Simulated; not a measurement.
**GeH2ClOF: molecular dynamics (part 1 of 5)**

GeH2ClOF, computed with RKS PBE0-D4/def2-SVP.

It belongs to a series of runs on one base structure; here: dynamics from the start. Figures and captions count atoms from 1; the log counts them from 0 in places.

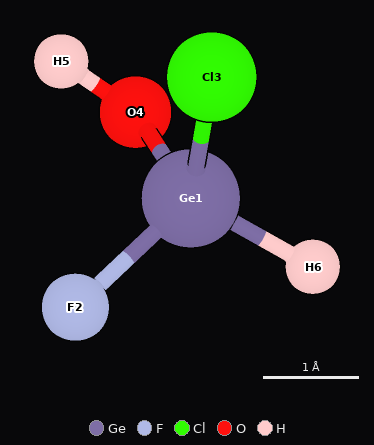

Fig. 1: The starting structure (ball-and-stick view, seen at a tilt; atoms are numbered from 1 in the order of the input). Sticks mark near contacts.

### Results in brief

- outcome: finished
- mean temperature over the second half: 136 K
- trajectory: 250 steps, 125 fs
- ensemble: nvt_langevin
- temperature in the input: 200.0 K
- time step: 0.5 fs
- potential energy (last step): −73809.3889 eV
- mean-field energy (last step): −73809.2862 eV
- largest force (length of the vector) (last step): 1.174 eV/Å
- hardware: 2 threads of Arm Neoverse V2, 24 GiB of memory available, shared host
- wall time: 7.3 min (CPU time 14 min)
- peak memory: 0.18 GiB

So short a trajectory is not equilibrated. The logged temperature at the start can lie below the typed one, since it is counted over all degrees of freedom. The mean temperature stays far from the 200 K of the thermostat over the second half: the run isn't equilibrated.

### Input file
```yaml
crystal:
  periodic: [false, false, false]
  atoms:
    - { symbol: Ge, position_ang: [-0.126265, -0.177552, -0.096647] }
    - { symbol: F, position_ang: [-0.194586, -0.060675, 1.628001] }
    - { symbol: Cl, position_ang: [1.877281, 0.368055, -0.611642] }
    - { symbol: O, position_ang: [-1.26544, 0.962163, -0.772837] }
    - { symbol: H, position_ang: [-1.057041, 1.884545, -0.583262] }
    - { symbol: H, position_ang: [-0.495649, -1.583436, -0.540313] }
basis:
  gaussian: { orbitals: def2-SVP }
hamiltonian:
  xc: pbe0
  dispersion: d4
md:
  timestep: 0.5
  n_steps: 250
  ensemble: nvt_langevin
  temperature: 200.0
  initial_velocities: maxwell_boltzmann
  seed: 324594
  friction: 0.02
```

Launched with:
```bash
dft run input.yaml --threads 2 --pin off --max-ram 3072MiB --backend cpu --events-out ev --progress --plain --runs-dir out
```

### What the program printed
```
Engine: dft, aarch64-unknown-linux-gnu
Functional definition: PBE0
  parameter a = 0.25
  parameter kappa = 0.804
  parameter beta = 0.06672455060314922
  exchange = (1 - a)*pbe_x(kappa = kappa, mu = beta*pi^2/3) + a*exact_x
  correlation = pbe_c(beta = beta)
892 factors; integrals over basis functions are off by at most 3.9e-4 eV
mean field evaluation 1: about -73804.2125 eV, gradient 5.6e1 eV
mean field evaluation 2: about -73793.6104 eV, gradient 9.5e1 eV
mean field evaluation 4: about -73809.3266 eV, gradient 4.3e0 eV
mean field evaluation 8: about -73809.3735 eV, gradient 7.2e-2 eV
mean field -73809.37352863 eV, -2712.4444473869 hartree, gradient 2.7e-5 eV, S^2 0.000000; 0 other end points of the search recorded, 0 dependent functions left out
the calculation of the forces begins
reference -73809.37354962 eV, -2712.4444481581 hartree; 34, 34 occupied and 54, 54 virtual orbitals, 892 factors
md step     0: t =     0.00 fs  T =   166.7 K  F+E_penalty+E_count = -73809.47775986 eV  E_kin = 0.129260 eV  (25 SCF iters)
these checks for a lower state are left out or cut short: starts, cluster_reference, orbital_swaps, neighbouring_geometries, increment
892 factors; integrals over basis functions are off by at most 3.8e-4 eV
mean field evaluation 16: about -73809.3546 eV, gradient 6.7e-1 eV
mean field -73809.37075084 eV, -2712.4443453050 hartree, gradient 1.1e-5 eV, S^2 0.000000; 0 other end points of the search recorded, 0 dependent functions left out
the calculation of the forces begins
reference -73809.37077182 eV, -2712.4443460758 hartree; 34, 34 occupied and 54, 54 virtual orbitals, 892 factors
md step     1: t =     0.50 fs  T =   151.0 K  F+E_penalty+E_count = -73809.47498893 eV  E_kin = 0.117124 eV  (31 SCF iters)
[... from here on the SCF iterations and repeated set-up lines of each step are left out, up to the last step ...]
md step     2: t =     1.00 fs  T =   153.3 K  F+E_penalty+E_count = -73809.46916054 eV  E_kin = 0.118870 eV  (24 SCF iters)
md step     3: t =     1.50 fs  T =   125.5 K  F+E_penalty+E_count = -73809.46422286 eV  E_kin = 0.097312 eV  (23 SCF iters)
md step     4: t =     2.00 fs  T =   121.6 K  F+E_penalty+E_count = -73809.46222912 eV  E_kin = 0.094274 eV  (24 SCF iters)
md step     5: t =     2.50 fs  T =   116.6 K  F+E_penalty+E_count = -73809.46342280 eV  E_kin = 0.090450 eV  (24 SCF iters)
md step     6: t =     3.00 fs  T =   132.2 K  F+E_penalty+E_count = -73809.46718852 eV  E_kin = 0.102551 eV  (24 SCF iters)
md step     7: t =     3.50 fs  T =   138.1 K  F+E_penalty+E_count = -73809.47099841 eV  E_kin = 0.107135 eV  (23 SCF iters)
md step     8: t =     4.00 fs  T =   116.4 K  F+E_penalty+E_count = -73809.47211437 eV  E_kin = 0.090251 eV  (24 SCF iters)
md step     9: t =     4.50 fs  T =   117.3 K  F+E_penalty+E_count = -73809.47081165 eV  E_kin = 0.090977 eV  (24 SCF iters)
md step    10: t =     5.00 fs  T =   114.7 K  F+E_penalty+E_count = -73809.46788473 eV  E_kin = 0.088952 eV  (23 SCF iters)
md step    11: t =     5.50 fs  T =   101.7 K  F+E_penalty+E_count = -73809.46417437 eV  E_kin = 0.078904 eV  (25 SCF iters)
md step    12: t =     6.00 fs  T =    98.0 K  F+E_penalty+E_count = -73809.46091702 eV  E_kin = 0.076018 eV  (24 SCF iters)
md step    13: t =     6.50 fs  T =   105.7 K  F+E_penalty+E_count = -73809.45984066 eV  E_kin = 0.081947 eV  (23 SCF iters)
md step    14: t =     7.00 fs  T =   130.0 K  F+E_penalty+E_count = -73809.46126933 eV  E_kin = 0.100819 eV  (24 SCF iters)
md step    15: t =     7.50 fs  T =   136.9 K  F+E_penalty+E_count = -73809.46317528 eV  E_kin = 0.106162 eV  (25 SCF iters)
md step    16: t =     8.00 fs  T =   135.0 K  F+E_penalty+E_count = -73809.46306976 eV  E_kin = 0.104683 eV  (23 SCF iters)
md step    17: t =     8.50 fs  T =   135.7 K  F+E_penalty+E_count = -73809.45926508 eV  E_kin = 0.105243 eV  (31 SCF iters)
md step    18: t =     9.00 fs  T =   123.9 K  F+E_penalty+E_count = -73809.45306274 eV  E_kin = 0.096092 eV  (24 SCF iters)
md step    19: t =     9.50 fs  T =   122.2 K  F+E_penalty+E_count = -73809.44769813 eV  E_kin = 0.094760 eV  (25 SCF iters)
md step    20: t =    10.00 fs  T =   137.2 K  F+E_penalty+E_count = -73809.44541653 eV  E_kin = 0.106394 eV  (27 SCF iters)
md step    21: t =    10.50 fs  T =   147.4 K  F+E_penalty+E_count = -73809.44587707 eV  E_kin = 0.114284 eV  (24 SCF iters)
md step    22: t =    11.00 fs  T =   153.9 K  F+E_penalty+E_count = -73809.44774221 eV  E_kin = 0.119353 eV  (25 SCF iters)
md step    23: t =    11.50 fs  T =   157.6 K  F+E_penalty+E_count = -73809.45011534 eV  E_kin = 0.122233 eV  (24 SCF iters)
md step    24: t =    12.00 fs  T =   165.3 K  F+E_penalty+E_count = -73809.44960268 eV  E_kin = 0.128217 eV  (31 SCF iters)
md step    25: t =    12.50 fs  T =   150.3 K  F+E_penalty+E_count = -73809.44396453 eV  E_kin = 0.116574 eV  (31 SCF iters)
md step    26: t =    13.00 fs  T =   134.1 K  F+E_penalty+E_count = -73809.43503301 eV  E_kin = 0.103971 eV  (24 SCF iters)
md step    27: t =    13.50 fs  T =   129.7 K  F+E_penalty+E_count = -73809.42597684 eV  E_kin = 0.100600 eV  (23 SCF iters)
md step    28: t =    14.00 fs  T =   111.9 K  F+E_penalty+E_count = -73809.41994407 eV  E_kin = 0.086796 eV  (24 SCF iters)
md step    29: t =    14.50 fs  T =   107.8 K  F+E_penalty+E_count = -73809.41983050 eV  E_kin = 0.083628 eV  (24 SCF iters)
md step    30: t =    15.00 fs  T =   109.6 K  F+E_penalty+E_count = -73809.42339359 eV  E_kin = 0.085034 eV  (24 SCF iters)
md step    31: t =    15.50 fs  T =   108.2 K  F+E_penalty+E_count = -73809.42623325 eV  E_kin = 0.083889 eV  (24 SCF iters)
md step    32: t =    16.00 fs  T =    97.4 K  F+E_penalty+E_count = -73809.42692462 eV  E_kin = 0.075504 eV  (24 SCF iters)
md step    33: t =    16.50 fs  T =    90.9 K  F+E_penalty+E_count = -73809.42483582 eV  E_kin = 0.070477 eV  (23 SCF iters)
md step    34: t =    17.00 fs  T =    81.4 K  F+E_penalty+E_count = -73809.42033461 eV  E_kin = 0.063115 eV  (24 SCF iters)
md step    35: t =    17.50 fs  T =    72.3 K  F+E_penalty+E_count = -73809.41452303 eV  E_kin = 0.056084 eV  (24 SCF iters)
md step    36: t =    18.00 fs  T =    80.7 K  F+E_penalty+E_count = -73809.40876169 eV  E_kin = 0.062619 eV  (24 SCF iters)
md step    37: t =    18.50 fs  T =    80.1 K  F+E_penalty+E_count = -73809.40526469 eV  E_kin = 0.062129 eV  (24 SCF iters)
md step    38: t =    19.00 fs  T =    80.5 K  F+E_penalty+E_count = -73809.40559800 eV  E_kin = 0.062452 eV  (24 SCF iters)
md step    39: t =    19.50 fs  T =    87.5 K  F+E_penalty+E_count = -73809.40734561 eV  E_kin = 0.067832 eV  (25 SCF iters)
md step    40: t =    20.00 fs  T =    88.6 K  F+E_penalty+E_count = -73809.40843972 eV  E_kin = 0.068711 eV  (24 SCF iters)
md step    41: t =    20.50 fs  T =   102.6 K  F+E_penalty+E_count = -73809.40872870 eV  E_kin = 0.079581 eV  (24 SCF iters)
md step    42: t =    21.00 fs  T =    93.9 K  F+E_penalty+E_count = -73809.40765562 eV  E_kin = 0.072839 eV  (27 SCF iters)
md step    43: t =    21.50 fs  T =   100.4 K  F+E_penalty+E_count = -73809.40485462 eV  E_kin = 0.077828 eV  (24 SCF iters)
md step    44: t =    22.00 fs  T =    92.1 K  F+E_penalty+E_count = -73809.40088764 eV  E_kin = 0.071434 eV  (24 SCF iters)
md step    45: t =    22.50 fs  T =    71.3 K  F+E_penalty+E_count = -73809.39795044 eV  E_kin = 0.055321 eV  (23 SCF iters)
md step    46: t =    23.00 fs  T =    60.4 K  F+E_penalty+E_count = -73809.39750708 eV  E_kin = 0.046867 eV  (20 SCF iters)
md step    47: t =    23.50 fs  T =    67.0 K  F+E_penalty+E_count = -73809.39895339 eV  E_kin = 0.051955 eV  (23 SCF iters)
md step    48: t =    24.00 fs  T =    83.4 K  F+E_penalty+E_count = -73809.40221477 eV  E_kin = 0.064679 eV  (24 SCF iters)
md step    49: t =    24.50 fs  T =    79.1 K  F+E_penalty+E_count = -73809.40644788 eV  E_kin = 0.061318 eV  (23 SCF iters)
md step    50: t =    25.00 fs  T =    69.3 K  F+E_penalty+E_count = -73809.40947318 eV  E_kin = 0.053731 eV  (23 SCF iters)
md step    51: t =    25.50 fs  T =    75.9 K  F+E_penalty+E_count = -73809.41083709 eV  E_kin = 0.058875 eV  (24 SCF iters)
md step    52: t =    26.00 fs  T =    86.3 K  F+E_penalty+E_count = -73809.41033354 eV  E_kin = 0.066926 eV  (24 SCF iters)
md step    53: t =    26.50 fs  T =    93.4 K  F+E_penalty+E_count = -73809.40921641 eV  E_kin = 0.072415 eV  (24 SCF iters)
md step    54: t =    27.00 fs  T =   104.8 K  F+E_penalty+E_count = -73809.40850016 eV  E_kin = 0.081269 eV  (23 SCF iters)
md step    55: t =    27.50 fs  T =    98.0 K  F+E_penalty+E_count = -73809.40861147 eV  E_kin = 0.076042 eV  (24 SCF iters)
md step    56: t =    28.00 fs  T =    93.9 K  F+E_penalty+E_count = -73809.41107500 eV  E_kin = 0.072794 eV  (24 SCF iters)
md step    57: t =    28.50 fs  T =    96.7 K  F+E_penalty+E_count = -73809.41527844 eV  E_kin = 0.075031 eV  (25 SCF iters)
md step    58: t =    29.00 fs  T =   114.9 K  F+E_penalty+E_count = -73809.41821985 eV  E_kin = 0.089081 eV  (24 SCF iters)
md step    59: t =    29.50 fs  T =   106.2 K  F+E_penalty+E_count = -73809.41825527 eV  E_kin = 0.082372 eV  (24 SCF iters)
md step    60: t =    30.00 fs  T =    96.5 K  F+E_penalty+E_count = -73809.41637930 eV  E_kin = 0.074829 eV  (24 SCF iters)
md step    61: t =    30.50 fs  T =   104.1 K  F+E_penalty+E_count = -73809.41329096 eV  E_kin = 0.080771 eV  (25 SCF iters)
md step    62: t =    31.00 fs  T =   110.6 K  F+E_penalty+E_count = -73809.41028118 eV  E_kin = 0.085801 eV  (25 SCF iters)
md step    63: t =    31.50 fs  T =    98.1 K  F+E_penalty+E_count = -73809.40888094 eV  E_kin = 0.076098 eV  (24 SCF iters)
md step    64: t =    32.00 fs  T =    83.7 K  F+E_penalty+E_count = -73809.40998014 eV  E_kin = 0.064895 eV  (24 SCF iters)
md step    65: t =    32.50 fs  T =    77.7 K  F+E_penalty+E_count = -73809.41313148 eV  E_kin = 0.060232 eV  (27 SCF iters)
md step    66: t =    33.00 fs  T =   107.5 K  F+E_penalty+E_count = -73809.41725010 eV  E_kin = 0.083380 eV  (24 SCF iters)
md step    67: t =    33.50 fs  T =   120.3 K  F+E_penalty+E_count = -73809.42017593 eV  E_kin = 0.093324 eV  (23 SCF iters)
md step    68: t =    34.00 fs  T =   126.0 K  F+E_penalty+E_count = -73809.41990084 eV  E_kin = 0.097736 eV  (24 SCF iters)
md step    69: t =    34.50 fs  T =   130.4 K  F+E_penalty+E_count = -73809.41758219 eV  E_kin = 0.101102 eV  (23 SCF iters)
md step    70: t =    35.00 fs  T =   113.7 K  F+E_penalty+E_count = -73809.41649509 eV  E_kin = 0.088148 eV  (25 SCF iters)
md step    71: t =    35.50 fs  T =    94.3 K  F+E_penalty+E_count = -73809.41798123 eV  E_kin = 0.073099 eV  (23 SCF iters)
md step    72: t =    36.00 fs  T =    96.2 K  F+E_penalty+E_count = -73809.42085260 eV  E_kin = 0.074643 eV  (23 SCF iters)
md step    73: t =    36.50 fs  T =    92.7 K  F+E_penalty+E_count = -73809.42370398 eV  E_kin = 0.071860 eV  (24 SCF iters)
md step    74: t =    37.00 fs  T =    94.4 K  F+E_penalty+E_count = -73809.42589658 eV  E_kin = 0.073248 eV  (25 SCF iters)
md step    75: t =    37.50 fs  T =    97.3 K  F+E_penalty+E_count = -73809.42686485 eV  E_kin = 0.075464 eV  (23 SCF iters)
md step    76: t =    38.00 fs  T =    85.7 K  F+E_penalty+E_count = -73809.42624841 eV  E_kin = 0.066444 eV  (25 SCF iters)
md step    77: t =    38.50 fs  T =    82.1 K  F+E_penalty+E_count = -73809.42350789 eV  E_kin = 0.063670 eV  (25 SCF iters)
md step    78: t =    39.00 fs  T =    57.4 K  F+E_penalty+E_count = -73809.41967886 eV  E_kin = 0.044537 eV  (25 SCF iters)
md step    79: t =    39.50 fs  T =    56.6 K  F+E_penalty+E_count = -73809.41638945 eV  E_kin = 0.043922 eV  (23 SCF iters)
md step    80: t =    40.00 fs  T =    46.9 K  F+E_penalty+E_count = -73809.41426275 eV  E_kin = 0.036400 eV  (24 SCF iters)
md step    81: t =    40.50 fs  T =    46.7 K  F+E_penalty+E_count = -73809.41416551 eV  E_kin = 0.036251 eV  (24 SCF iters)
md step    82: t =    41.00 fs  T =    53.9 K  F+E_penalty+E_count = -73809.41571806 eV  E_kin = 0.041783 eV  (24 SCF iters)
md step    83: t =    41.50 fs  T =    54.1 K  F+E_penalty+E_count = -73809.41795619 eV  E_kin = 0.041950 eV  (25 SCF iters)
md step    84: t =    42.00 fs  T =    55.0 K  F+E_penalty+E_count = -73809.41985568 eV  E_kin = 0.042660 eV  (25 SCF iters)
md step    85: t =    42.50 fs  T =    51.2 K  F+E_penalty+E_count = -73809.42080169 eV  E_kin = 0.039685 eV  (25 SCF iters)
md step    86: t =    43.00 fs  T =    50.3 K  F+E_penalty+E_count = -73809.42101120 eV  E_kin = 0.039034 eV  (24 SCF iters)
md step    87: t =    43.50 fs  T =    58.2 K  F+E_penalty+E_count = -73809.42099322 eV  E_kin = 0.045100 eV  (24 SCF iters)
md step    88: t =    44.00 fs  T =    70.4 K  F+E_penalty+E_count = -73809.42074496 eV  E_kin = 0.054584 eV  (27 SCF iters)
md step    89: t =    44.50 fs  T =    69.5 K  F+E_penalty+E_count = -73809.42024243 eV  E_kin = 0.053903 eV  (25 SCF iters)
md step    90: t =    45.00 fs  T =    71.8 K  F+E_penalty+E_count = -73809.42032564 eV  E_kin = 0.055707 eV  (25 SCF iters)
md step    91: t =    45.50 fs  T =    80.9 K  F+E_penalty+E_count = -73809.42096153 eV  E_kin = 0.062712 eV  (23 SCF iters)
md step    92: t =    46.00 fs  T =    94.0 K  F+E_penalty+E_count = -73809.42197158 eV  E_kin = 0.072926 eV  (24 SCF iters)
md step    93: t =    46.50 fs  T =   119.2 K  F+E_penalty+E_count = -73809.42339703 eV  E_kin = 0.092417 eV  (24 SCF iters)
md step    94: t =    47.00 fs  T =   139.9 K  F+E_penalty+E_count = -73809.42387247 eV  E_kin = 0.108463 eV  (23 SCF iters)
md step    95: t =    47.50 fs  T =   127.0 K  F+E_penalty+E_count = -73809.42297931 eV  E_kin = 0.098476 eV  (24 SCF iters)
md step    96: t =    48.00 fs  T =   118.8 K  F+E_penalty+E_count = -73809.42067847 eV  E_kin = 0.092115 eV  (24 SCF iters)
md step    97: t =    48.50 fs  T =   107.8 K  F+E_penalty+E_count = -73809.41785454 eV  E_kin = 0.083578 eV  (25 SCF iters)
md step    98: t =    49.00 fs  T =   113.3 K  F+E_penalty+E_count = -73809.41472231 eV  E_kin = 0.087873 eV  (25 SCF iters)
md step    99: t =    49.50 fs  T =   107.3 K  F+E_penalty+E_count = -73809.41182778 eV  E_kin = 0.083244 eV  (25 SCF iters)
md step   100: t =    50.00 fs  T =   109.5 K  F+E_penalty+E_count = -73809.41021087 eV  E_kin = 0.084906 eV  (25 SCF iters)
md step   101: t =    50.50 fs  T =   116.6 K  F+E_penalty+E_count = -73809.40957516 eV  E_kin = 0.090450 eV  (24 SCF iters)
md step   102: t =    51.00 fs  T =   106.0 K  F+E_penalty+E_count = -73809.40891162 eV  E_kin = 0.082211 eV  (25 SCF iters)
md step   103: t =    51.50 fs  T =   110.3 K  F+E_penalty+E_count = -73809.40777502 eV  E_kin = 0.085536 eV  (24 SCF iters)
md step   104: t =    52.00 fs  T =    94.5 K  F+E_penalty+E_count = -73809.40619467 eV  E_kin = 0.073291 eV  (25 SCF iters)
md step   105: t =    52.50 fs  T =   100.8 K  F+E_penalty+E_count = -73809.40469062 eV  E_kin = 0.078178 eV  (25 SCF iters)
md step   106: t =    53.00 fs  T =   109.1 K  F+E_penalty+E_count = -73809.40326425 eV  E_kin = 0.084650 eV  (25 SCF iters)
md step   107: t =    53.50 fs  T =   107.0 K  F+E_penalty+E_count = -73809.40192796 eV  E_kin = 0.083016 eV  (25 SCF iters)
md step   108: t =    54.00 fs  T =   114.5 K  F+E_penalty+E_count = -73809.40052050 eV  E_kin = 0.088811 eV  (25 SCF iters)
md step   109: t =    54.50 fs  T =   110.5 K  F+E_penalty+E_count = -73809.39898020 eV  E_kin = 0.085666 eV  (25 SCF iters)
md step   110: t =    55.00 fs  T =   111.4 K  F+E_penalty+E_count = -73809.39741577 eV  E_kin = 0.086414 eV  (27 SCF iters)
md step   111: t =    55.50 fs  T =   102.0 K  F+E_penalty+E_count = -73809.39604053 eV  E_kin = 0.079100 eV  (24 SCF iters)
md step   112: t =    56.00 fs  T =    87.8 K  F+E_penalty+E_count = -73809.39489648 eV  E_kin = 0.068064 eV  (24 SCF iters)
md step   113: t =    56.50 fs  T =    76.9 K  F+E_penalty+E_count = -73809.39381747 eV  E_kin = 0.059608 eV  (23 SCF iters)
md step   114: t =    57.00 fs  T =    81.7 K  F+E_penalty+E_count = -73809.39312161 eV  E_kin = 0.063398 eV  (24 SCF iters)
md step   115: t =    57.50 fs  T =    74.8 K  F+E_penalty+E_count = -73809.39235950 eV  E_kin = 0.057999 eV  (24 SCF iters)
md step   116: t =    58.00 fs  T =    62.2 K  F+E_penalty+E_count = -73809.39132756 eV  E_kin = 0.048228 eV  (24 SCF iters)
md step   117: t =    58.50 fs  T =    54.5 K  F+E_penalty+E_count = -73809.39015009 eV  E_kin = 0.042256 eV  (24 SCF iters)
md step   118: t =    59.00 fs  T =    62.4 K  F+E_penalty+E_count = -73809.38877775 eV  E_kin = 0.048358 eV  (25 SCF iters)
md step   119: t =    59.50 fs  T =    73.6 K  F+E_penalty+E_count = -73809.38768332 eV  E_kin = 0.057117 eV  (25 SCF iters)
md step   120: t =    60.00 fs  T =    79.6 K  F+E_penalty+E_count = -73809.38707107 eV  E_kin = 0.061747 eV  (24 SCF iters)
md step   121: t =    60.50 fs  T =    77.3 K  F+E_penalty+E_count = -73809.38699447 eV  E_kin = 0.059969 eV  (24 SCF iters)
md step   122: t =    61.00 fs  T =    78.8 K  F+E_penalty+E_count = -73809.38771569 eV  E_kin = 0.061088 eV  (23 SCF iters)
md step   123: t =    61.50 fs  T =    80.8 K  F+E_penalty+E_count = -73809.38942207 eV  E_kin = 0.062658 eV  (24 SCF iters)
md step   124: t =    62.00 fs  T =    91.3 K  F+E_penalty+E_count = -73809.39222362 eV  E_kin = 0.070779 eV  (24 SCF iters)
md step   125: t =    62.50 fs  T =    83.5 K  F+E_penalty+E_count = -73809.39564654 eV  E_kin = 0.064777 eV  (25 SCF iters)
md step   126: t =    63.00 fs  T =    95.2 K  F+E_penalty+E_count = -73809.39944890 eV  E_kin = 0.073817 eV  (25 SCF iters)
md step   127: t =    63.50 fs  T =    91.7 K  F+E_penalty+E_count = -73809.40357772 eV  E_kin = 0.071095 eV  (23 SCF iters)
md step   128: t =    64.00 fs  T =    89.8 K  F+E_penalty+E_count = -73809.40700262 eV  E_kin = 0.069628 eV  (23 SCF iters)
md step   129: t =    64.50 fs  T =    93.1 K  F+E_penalty+E_count = -73809.40953688 eV  E_kin = 0.072216 eV  (24 SCF iters)
md step   130: t =    65.00 fs  T =   102.9 K  F+E_penalty+E_count = -73809.41174153 eV  E_kin = 0.079818 eV  (23 SCF iters)
md step   131: t =    65.50 fs  T =    98.1 K  F+E_penalty+E_count = -73809.41342945 eV  E_kin = 0.076056 eV  (23 SCF iters)
md step   132: t =    66.00 fs  T =   100.9 K  F+E_penalty+E_count = -73809.41461753 eV  E_kin = 0.078229 eV  (24 SCF iters)
md step   133: t =    66.50 fs  T =   116.0 K  F+E_penalty+E_count = -73809.41529474 eV  E_kin = 0.089963 eV  (27 SCF iters)
md step   134: t =    67.00 fs  T =   132.7 K  F+E_penalty+E_count = -73809.41625589 eV  E_kin = 0.102885 eV  (23 SCF iters)
md step   135: t =    67.50 fs  T =   118.7 K  F+E_penalty+E_count = -73809.41801860 eV  E_kin = 0.092046 eV  (24 SCF iters)
```
